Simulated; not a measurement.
## Run report: Ga$_{4}$P$_{4}$S, geometry relaxation (part 1 of 4)

Ga$_{4}$P$_{4}$S (slab, 9 atoms in the cell), computed with DFT PBE+D3(BJ), scalar-relativistic, plane waves, PAW, PAW set soft_1, spin-polarised.

The input holds or restrains some coordinates. Forces given for the steps count only the free coordinates. Figures and captions count atoms from 1; the log counts them from 0 in places.

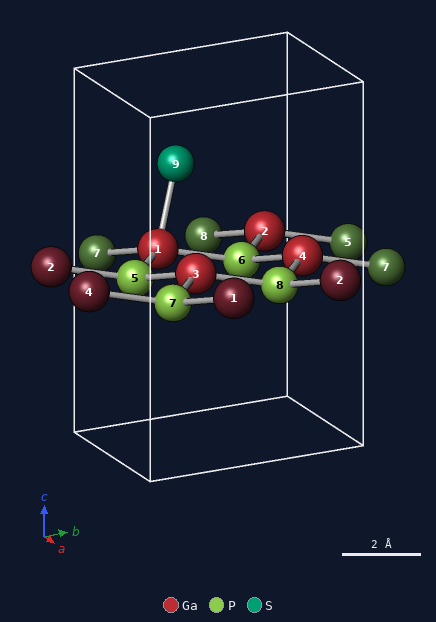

**Figure 1.** The input geometry (ball-and-stick view of the cell of the calculation, with the vacuum cut short, seen slightly off an axis; neighbours outside the cell are drawn fainter; atoms are numbered from 1 in the order of the input). An atom can appear more than once, as a periodic image. Near neighbours in the periodic cell (some may lie outside the picture): Ga has 3 P at 2.28 Å and 1 S at 2.26 Å; Ga has 3 P at 2.28 Å; P has 3 Ga at 2.28 Å; S has 1 Ga at 2.26 Å.

Results in brief

| quantity | value |
| --- | --- |
| outcome | converged under the restraints of the input |
| electrons treated | 78 |
| free energy | −19056.4618 eV |
| work function, top face | 5.65 eV |
| work function, bottom face | 5.36 eV |
| Fermi energy | −2.798 eV |
| gap on the k-point mesh | 0.04 eV |
| net moment of the cell | 1.94 μB |
| integrated absolute moment | 2.04 μB |
| final volume | 829.53 Å³ |
| work function (upper face) | 5.65 eV |
| largest force (length of the vector) at the end, held atoms and coordinates included | 0.955 eV/Å |
| hardware | 2 threads of Intel Xeon (Granite Rapids), 64 GiB of memory available, shared host |
| wall time | 2.7 min (CPU time 5.3 min) |
| peak memory | 1.8 GiB |

Remarks

The program warns: the exchange-correlation potential is rough where the density is thin.

The input
```yaml
crystal:
  lattice:
    - [7.7624158329, 0.0, 0.0]
    - [-3.8812079164, 6.722449306, 0.0]
    - [0.0, 0.0, 15.8968054059]
  atoms:
    - { symbol: Ga, position: [0.1666666667, 0.3333333333, 0.2765842126] }
    - { symbol: Ga, position: [0.1666666667, 0.8333333333, 0.2765842126] }
    - { symbol: Ga, position: [0.6666666667, 0.3333333333, 0.2765842126] }
    - { symbol: Ga, position: [0.6666666667, 0.8333333333, 0.2765842126] }
    - { symbol: P, position: [0.3333333333, 0.1666666667, 0.2516228826] }
    - { symbol: P, position: [0.3333333333, 0.6666666667, 0.2516228826] }
    - { symbol: P, position: [0.8333333333, 0.1666666667, 0.2516228826] }
    - { symbol: P, position: [0.8333333333, 0.6666666667, 0.2516228826] }
    - { symbol: S, position: [0.1666666667, 0.4166666667, 0.412653442], spin: 2.0 }
basis:
  ecutwfc: 420
kpoints:
  mp_grid: { grid: [6, 6, 1] }
hamiltonian:
  xc: pbe
  pseudopotentials: { kind: paw, paw: { folder: soft_1 } }
  dispersion: d3bj
scf:
  occupations: { method: gaussian, width: 0.05 }
output:
  forces: true
  eigenvalues: true
  populations: true
  write_density: true
  write_potential: true
  elf: true
  volumetric_format: npy
magnetization:
  spin_polarized: true
relax:
  adjacent_minimum: "off"
  f_tol: 0.025
  max_steps: 16
  constraints: [{ sites: [0, 1, 2, 3, 4, 5, 6, 7] }, { sites: [8], fix: xy }]
efield:
  axis: 3
  dipole_correction: true
  ramp_width: 0.04
```

Run as:
```bash
dft run input.yaml --threads 2 --pin off --max-ram 6144MiB --backend cpu --events-out ev --progress --plain --runs-dir out
```

The program's output
```
Engine: dft, x86_64-unknown-linux-gnu
Pseudopotentials: kind: paw
Pseudopotential: Ga, paw, valence charge 13, recommended cutoff 420 eV (normal), [file]
Pseudopotential: P, paw, valence charge 5, recommended cutoff 420 eV (normal), [file]
Pseudopotential: S, paw, valence charge 6, recommended cutoff 420 eV (normal), [file]
Functional definition: PBE
  parameter kappa = 0.804
  parameter beta = 0.06672455060314922
  exchange = pbe_x(kappa = kappa, mu = beta*pi^2/3)
  correlation = pbe_c(beta = beta)
Crystal: 9 atoms, lattice volume = 829.534 Å³
Basis set: ecut = 420 eV, 16223 PW (Γ), exchange–correlation on 108×108×216 points (8 copies of the dense FFT grid, shifted against one another)
Bands: 49, of which v1, the nominal top of the filled ones, is band 39 counted from 1 (38 counted from 0)
Symmetry: 1 space group operations
k-points: 20 of 36 (time reversal used)
Non-local potential: Ga, projectors of the file, l = 0: 2, l = 1: 2, l = 2: 3, l = 3: 1
Non-local potential: P, projectors of the file, l = 0: 2, l = 1: 2, l = 2: 1
Non-local potential: S, projectors of the file, l = 0: 2, l = 1: 2, l = 2: 1
PAW form: soft (Blöchl's): semilocal exchange-correlation on the pseudo side does not see the compensation charge
PAW one-centre angular grid: Ga, 590 points (default); XC on 64 Gauss nodes
PAW one-centre angular grid: P, 110 points (default); XC on 64 Gauss nodes
PAW one-centre angular grid: S, 110 points (default); XC on 64 Gauss nodes
Initial density: superposition of atomic densities (neutral atoms: chi_scale 0, normalization atom)
Starting moments: Σ|m| = 2 μB on 1 of 9 sites
Initial wavefunctions: pseudopotential atomic-orbital guess
Functional: x = pbe(κ = 0.804, μ = 0.2195149727645171), c = pbe(β = 0.06672455060314922)
```
